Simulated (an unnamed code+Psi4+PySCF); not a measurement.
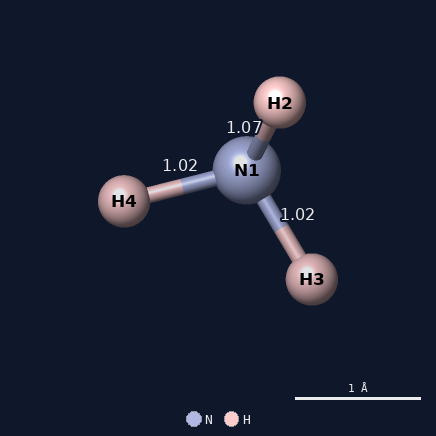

The species is neutral and a spin singlet. Geometry: a fixed input geometry, not necessarily a minimum. Basis: cc-pVTZ. Computed at fixed atoms with the unnamed code, Psi4. R, U and RO name restricted, unrestricted and restricted open-shell orbitals; core potentials come with def2 and Stuttgart sets past Kr, some runs use density fitting (about 1 meV), and each entry rests on the lowest determinant that the runs found.

```xyz
4
charge 0, multiplicity 1
N     0.1165    0.0000    0.0000
H    -0.2909    0.9859    0.0000
H    -0.2718   -0.4699    0.8138
H    -0.2718   -0.4699   -0.8138
```

Give total energies (hartree) and correlation energies for R-MP2 (1 frozen); RHF.

```json
{"method": "RHF", "energy (Eh)": "-56.2143", "correlation (mEh)": "–"}
{"method": "R-MP2 (1 frozen)", "energy (Eh)": "-56.4506", "correlation (mEh)": "-236.3"}
```
